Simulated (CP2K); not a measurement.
**CH5AlBrN (SMILES [CH3][Al]([NH2])[Br]): GFN2-xTB**

Aim: the vertical electron affinity of CH5AlBrN at GFN2-xTB, from 2 runs. 

Program for the calculation: CP2K 2026.2.

3 further runs of the same task are left out: 1 that didn't finish, 2 set aside as unsound or not needed.

### 1 The molecule

CH5AlBrN has 9 atoms, charge 0, and is taken as a singlet. SMILES: `[CH3][Al]([NH2])[Br]`. The coordinates come from a PBE0-D4/def2-TZVP relaxation.

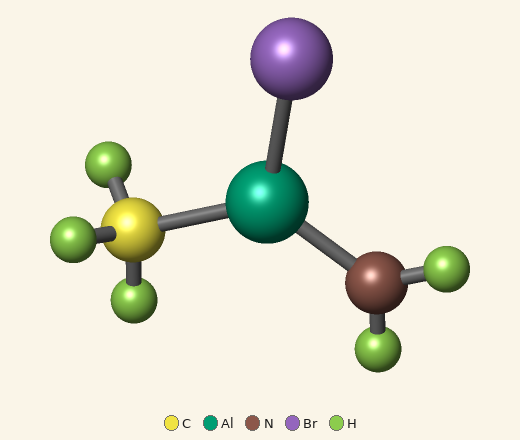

The structure, seen from a chosen angle (carbon yellow, aluminium teal, nitrogen brown, bromine purple, hydrogen green).

### 2 Energy and gradient at GFN2-xTB

run.inp

```
&GLOBAL
 PROJECT_NAME run
 RUN_TYPE ENERGY_FORCE
 PRINT_LEVEL MEDIUM
&END GLOBAL
&FORCE_EVAL
 METHOD QS
 &DFT
  CHARGE 0
  MULTIPLICITY 1
  &QS
   METHOD XTB
   EPS_DEFAULT 1.0E-10
   &XTB
    GFN_TYPE TBLITE
    &TBLITE
     METHOD GFN2
    &END TBLITE
    CHECK_ATOMIC_CHARGES F
   &END XTB
  &END QS
  # cluster boundary conditions
  &POISSON
   PERIODIC NONE
   POISSON_SOLVER ANALYTIC
  &END POISSON
  # self-consistent field
  &SCF
   SCF_GUESS ATOMIC
   EPS_SCF 1.0E-06
   MAX_SCF 150
   ADDED_MOS 2
   &DIAGONALIZATION
    ALGORITHM STANDARD
   &END DIAGONALIZATION
   &MIXING
    METHOD DIRECT_P_MIXING
    ALPHA 0.4
   &END MIXING
   &SMEAR ON
    METHOD FERMI_DIRAC
    ELECTRONIC_TEMPERATURE [K] 300
   &END SMEAR
  &END SCF
  &PRINT
   &MOMENTS
    PERIODIC F
    REFERENCE COM
    MAX_MOMENT 1
   &END MOMENTS
   &MO ON
    ENERGIES T
    OCCUPATION_NUMBERS T
    NDIGITS 6
    &EACH
     QS_SCF 0
    &END EACH
    ADD_LAST NUMERIC
   &END MO
   &HIRSHFELD OFF
   &END HIRSHFELD
  &END PRINT
 &END DFT
 &SUBSYS
  &CELL
   ABC [angstrom] 17.7 20.2 20
   PERIODIC NONE
  &END CELL
  &COORD
   C      8.973500    11.598100     9.277400
   Al     9.046400     9.694500     9.627300
   N      9.439100     8.999800    11.195800
   Br     8.617100     8.200200     7.976300
   H      7.991700    11.884700     8.890600
   H      9.170700    12.187800    10.175900
   H      9.708300    11.880700     8.518200
   H      9.652900     9.531400    12.023700
   H      9.481300     8.012200    11.387700
  &END COORD
 &END SUBSYS
 &PRINT
  &FORCES ON
  &END FORCES
 &END PRINT
&END FORCE_EVAL
```

The run is started by

```sh
$ OMP_NUM_THREADS=1 cp2k.psmp -i run.inp -o run.out
```

Standard output:

```text
CP2K| version string:                                       CP2K version 2026.2
[...]
 GLOBAL| Method name                                                        CP2K
[...]
 GLOBAL| Run type                                                   ENERGY_FORCE
[...]
                             - Atoms:                                          9
[...]
                             - Spherical basis functions:                     31
[...]
 Number of electrons:                                                         24
[...]
  *** SCF run converged in    20 steps ***
[...]
  Fermi energy:                                                -0.26108337267082
[...]
 TB_DIPOLE| Moment [Debye]          0.50968600       1.49114147       1.96900140
 TB_DIPOLE| Derivative [a.u.]       0.00000000       0.00000000       0.00000000
[...]
 ENERGY| Total FORCE_EVAL ( QS ) energy [hartree]            -12.839429698019586
 FORCES| Atomic forces [hartree/bohr]
 FORCES|   Atom     x               y               z               |f|
 FORCES|      1 -4.37517369E-04  7.77491214E-03 -2.42295715E-03   8.15545226E-03
 FORCES|      2 -7.37088349E-04 -9.59890906E-03 -2.37132140E-03   9.91491400E-03
 FORCES|      3 -4.25333891E-04  6.73214728E-04 -1.60718257E-03   1.79364512E-03
 FORCES|      4  2.62448106E-04  7.35666020E-04  1.01124204E-03   1.27776914E-03
 FORCES|      5  6.54722123E-05  2.91257395E-03 -7.24933160E-04   3.00214951E-03
 FORCES|      6 -2.61317936E-04  1.96043699E-04 -1.23714585E-03   1.27955072E-03
 FORCES|      7 -4.47279508E-04  2.85655194E-03 -4.91352340E-04   2.93281009E-03
 FORCES|      8  8.51225818E-04 -1.54792273E-03  3.36269050E-03   3.79846516E-03
 FORCES|      9  1.12939092E-03 -4.00213068E-03  4.48095992E-03   6.11322956E-03
 FORCES| Sum    -2.27682456E-17  5.98479599E-17 -3.29597460E-17
 FORCES| Total atomic force                                       7.20174713E-17
[...]
```

Wall time 1.2 s (1 thread of Intel Xeon Platinum 8375C at 2.90GHz (Ice Lake), shared host); peak memory 0.18 GiB.

### 3 The doublet anion

molecule.inp

```
&GLOBAL
    PROJECT_NAME molecule
    RUN_TYPE ENERGY_FORCE
    PRINT_LEVEL MEDIUM
&END GLOBAL

&FORCE_EVAL
    METHOD QUICKSTEP
    &DFT
        CHARGE -1
        MULTIPLICITY 2
        UKS T
        &QS
            METHOD XTB
            EPS_DEFAULT 1.0E-10
            &XTB
                GFN_TYPE TBLITE
                &TBLITE
                    METHOD GFN2
                &END TBLITE
                CHECK_ATOMIC_CHARGES F
            &END XTB
        &END QS
        &POISSON
            PERIODIC NONE
            POISSON_SOLVER ANALYTIC
        &END POISSON
        &SCF
            SCF_GUESS ATOMIC
            EPS_SCF 1.0E-06
            MAX_SCF 150
            ADDED_MOS 4
            &DIAGONALIZATION
                ALGORITHM STANDARD
            &END DIAGONALIZATION
            &MIXING
                METHOD DIRECT_P_MIXING
                ALPHA 0.4
            &END MIXING
        &END SCF
        &PRINT
            &MOMENTS
                PERIODIC F
                REFERENCE COM
                MAX_MOMENT 1
            &END MOMENTS
            &MO ON
                ENERGIES T
                OCCUPATION_NUMBERS T
                NDIGITS 6
                &EACH
                    QS_SCF 0
                &END EACH
                ADD_LAST NUMERIC
            &END MO
            &HIRSHFELD OFF
            &END HIRSHFELD
        &END PRINT
    &END DFT
    &SUBSYS
        &CELL
            ABC 17.7 20.2 20
            PERIODIC NONE
        &END CELL
        &COORD
            C      8.973500    11.598100     9.277400
            Al     9.046400     9.694500     9.627300
            N      9.439100     8.999800    11.195800
            Br     8.617100     8.200200     7.976300
            H      7.991700    11.884700     8.890600
            H      9.170700    12.187800    10.175900
            H      9.708300    11.880700     8.518200
            H      9.652900     9.531400    12.023700
            H      9.481300     8.012200    11.387700
        &END COORD
    &END SUBSYS
    &PRINT
        &FORCES ON
        &END FORCES
    &END PRINT
&END FORCE_EVAL
```

The run is started by

```sh
$ OMP_NUM_THREADS=1 cp2k.psmp -i molecule.inp > molecule.out 2>&1
```

Standard output:

```text
CP2K| version string:                                       CP2K version 2026.2
[...]
 GLOBAL| Method name                                                        CP2K
[...]
 GLOBAL| Run type                                                   ENERGY_FORCE
[...]
                             - Atoms:                                          9
[...]
                             - Spherical basis functions:                     31
[...]
 Number of electrons:                                                         13
[...]
  *** SCF run converged in    18 steps ***
[...]
  Fermi energy:                                                -0.03111024523146
[...]
 TB_DIPOLE| Moment [Debye]         -0.42607412      -2.74235359      -1.59715508
 TB_DIPOLE| Derivative [a.u.]       0.00000000       0.00000000       0.00000000
[...]
 ENERGY| Total FORCE_EVAL ( QS ) energy [hartree]            -12.972558032897316
 FORCES| Atomic forces [hartree/bohr]
 FORCES|   Atom     x               y               z               |f|
 FORCES|      1 -1.64541252E-03  2.34198151E-02 -7.30550389E-03   2.45879139E-02
 FORCES|      2  5.55736059E-04 -6.00419693E-04  2.63626625E-03   2.76029820E-03
 FORCES|      3  5.21285650E-03 -1.02767165E-02  2.09337326E-02   2.38957305E-02
 FORCES|      4 -6.96465636E-03 -2.38982836E-02 -2.67658223E-02   3.65519308E-02
 FORCES|      5 -3.55191702E-03  7.13726496E-03 -2.07721422E-04   7.97494914E-03
 FORCES|      6 -3.30307829E-04  3.79523304E-03 -1.06119257E-03   3.95462094E-03
 FORCES|      7  3.28469617E-03  7.06882275E-03 -1.87430676E-03   8.01688904E-03
 FORCES|      8  1.40755830E-03 -3.87292718E-03  5.64115096E-03   6.98594085E-03
 FORCES|      9  2.03144670E-03 -2.77278886E-03  8.00339713E-03   8.71030995E-03
 FORCES| Sum    -5.20417043E-18  8.32667268E-17  1.38777878E-16
 FORCES| Total atomic force                                       1.61925077E-16
[...]
```

Wall time 1.1 s (1 thread of Intel Xeon Platinum 8375C at 2.90GHz (Ice Lake), shared host); peak memory 0.19 GiB.

### 4 Results

Level: GFN2-xTB.

| quantity | value |
| --- | --- |
| singlet CH5AlBrN: total energy | -12.83943 Eh |
| singlet CH5AlBrN: dipole moment (from atomic charges alone) | 2.52 D |
| singlet CH5AlBrN: HOMO energy | -10.80 eV |
| singlet CH5AlBrN: LUMO energy | -6.21 eV |
| singlet CH5AlBrN: HOMO–LUMO gap | 4.59 eV |
| singlet CH5AlBrN: largest force on an atom | 0.510 eV/Å |
| doublet anion: total energy | -12.97256 Eh |
| doublet anion: HOMO energy (highest over α and β) | -1.05 eV |
| doublet anion: LUMO energy (lowest over α and β) | -0.64 eV |
| doublet anion: largest force on an atom | 1.880 eV/Å |
| vertical electron affinity (to the doublet anion) | 3.623 eV |

At fixed nuclei the extra electron is bound by 3.62 eV (84 kcal/mol). The largest force (singlet CH5AlBrN) is 0.51 eV/Å: the shape isn't a stationary point for this species at this level. A minimal valence basis can't be trusted even for the sign of an electron affinity. xTB total energies overstate such differences by several eV unless an empirical shift is taken off; none is applied here. The dipole (singlet CH5AlBrN) comes from point charges on the atoms alone, without atomic dipoles, so it is partial.
